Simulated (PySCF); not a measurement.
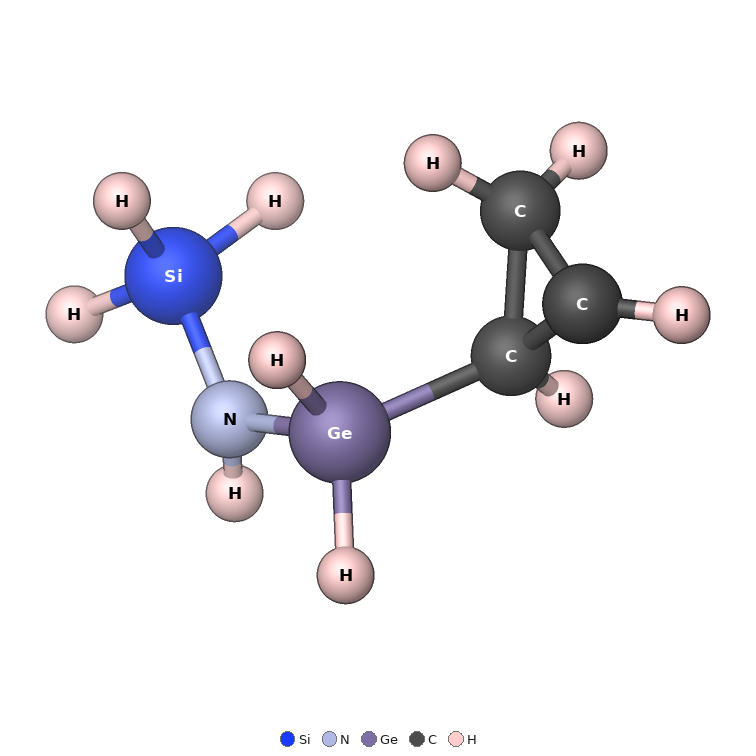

State: neutral, doublet. Computed geometry: GFN2-xTB optimisation. No frequency run is at hand to confirm it as a minimum. Properties computed with UKS B3LYP, def2-TZVP-core on Ge, pcH-1 on C H N Si, non-relativistic (PySCF 2.14.0).

Estimate the ⟨S²⟩ of the determinant.

Answer. 0.753.

What is the isotropic g value?

Answer. 2.00227.

The geometry is semi-empirical. Around Ge, Si such bond lengths and angles can be off by a tenth of an ångström or more and by several degrees, and values that hang on the shape move with them.

Time and hardware: the PySCF run behind this (16 atoms in its input) took 3.4 min (wall time) on one thread of Arm Neoverse V1, with a peak memory of 1.3 GiB. The host was shared, so the time is rough.
